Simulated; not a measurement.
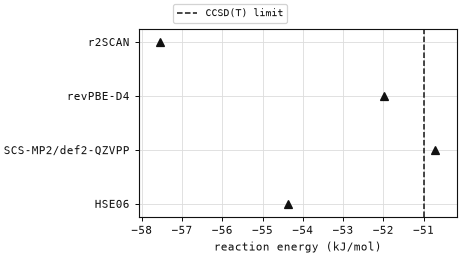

Electronic reaction energy of C₂H₇NOSn (C[N](C)[Sn][OH]) [singlet] + HF (F) → C₂H₆FNSn (C[N](C)[Sn][F]) [singlet] + H₂O (O) (SMILES in brackets) at several levels (functionals in def2-TZVPP unless a basis is named), isolated molecules at PBE0-D4 triple-zeta geometries, minima by their frequencies, no zero-point or thermal terms. The line is frozen-core CCSD(T) at the basis limit (MP2 extrapolated from triple and quadruple zeta, plus CCSD(T) less MP2 in a smaller set). No dispersion term is added to r2SCAN and HSE06. The distance of SCS-MP2/def2-QZVPP to the limit includes basis error. Core potentials past Kr.

Q: What range do the values span, the line included?

A: From −57.5 kJ/mol (r2SCAN) to −50.7 kJ/mol (SCS-MP2/def2-QZVPP).

Q: Which level comes closest to the line (CCSD(T) limit), and which misses most?

A: Closest SCS-MP2/def2-QZVPP (−50.7 kJ/mol), against −51.0 kJ/mol; farthest r2SCAN (−57.5 kJ/mol).

Caveats: outer-core shells are correlated without core-valence functions, which makes the correlated values less sure; spin-orbit coupling is left out, and with Sn it can shift these values; one conformer of each flexible molecule.
